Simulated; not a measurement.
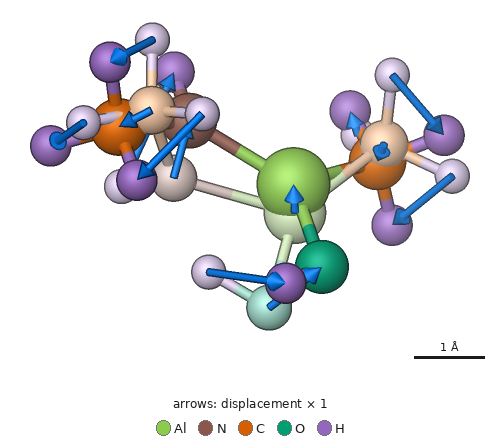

This is a relaxation of C$_{2}$H$_{8}$AlNO (started from a transition state, displaced along its imaginary mode). The starting structure is drawn faded, the final one solid; blue arrows show the displacements, at their true length. The two geometries are superimposed by the best rigid fit.

A ball-and-stick model, seen at a tilt.

All numbers below come from RKS PBE0-D4/def2-TZVP. Settings: force threshold 0.005 eV/Å; at most 200 steps.

Atoms of which element are displaced furthest, and by how much?

Answer. Hydrogen: up to 1.82 Å, against 1.05 Å for oxygen.

What happened in the run?

Answer. The largest move after the best rigid fit is that of an H atom, 1.82 Å. Largest moves by element: H 1.82 Å, O 1.05 Å, N 0.87 Å, C 0.54 Å, Al 0.45 Å. Some distances before and after: H–N 1.523 → 3.230 Å, Al–N 1.879 → 1.773 Å, H–O 1.014 → 0.954 Å, Al–O 1.688 → 1.701 Å. Among the angles between lasting bonds that change: Al–O–H 77.3° → 125.1°, N–Al–O 83.2° → 120.2°, O–Al–C 148.7° → 118.4°. Among other motions, groups turn about Al–N by about 90°, Al–C by about 60°, C–N by about 20°. Over 42 accepted moves (47 points after the start) the energy falls by 1.651 eV. The largest force component goes from 1.2 to 0.0036 eV/Å. The line search rejected the trial steps at points 31, 33, 34, 37, 38 of the run, counted from 0. The forces were under the threshold at step 35 (counted from 0), but the run went on from there. The run took 83 s on 8 threads of Oxide Virtual Turin-like, with other jobs on the host.
